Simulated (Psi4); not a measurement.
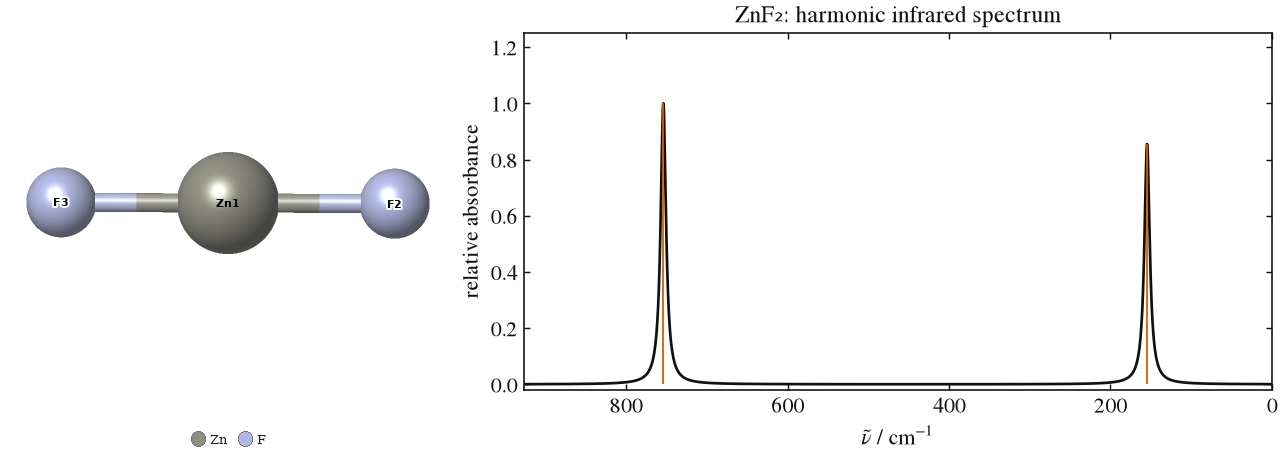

Infrared spectrum of ZnF₂, SMILES [F][Zn][F], singlet. Unscaled harmonic wavenumbers and double-harmonic intensities, BP86/pcseg-1, Psi4 1.11, at a geometry relaxed at this level, isolated molecule. Modes within 2 cm⁻¹ of each other count as one line, with their intensities summed. Lorentzian lines of 8 cm⁻¹ full width. Close modes add up in the curve.

List the modes.

| cm⁻¹ | km/mol |
| --- | --- |
| 154.6 (×2) | 71.5 |
| 581.1 | 0.0 |
| 753.9 | 83.7 |

Note: double-zeta basis.

Time and hardware: the Psi4 run behind this (3 atoms in its input) took 47 s (wall time) on one thread of Intel Xeon Platinum 8175M (Skylake/Cascade Lake). The host was shared, so the time is rough.
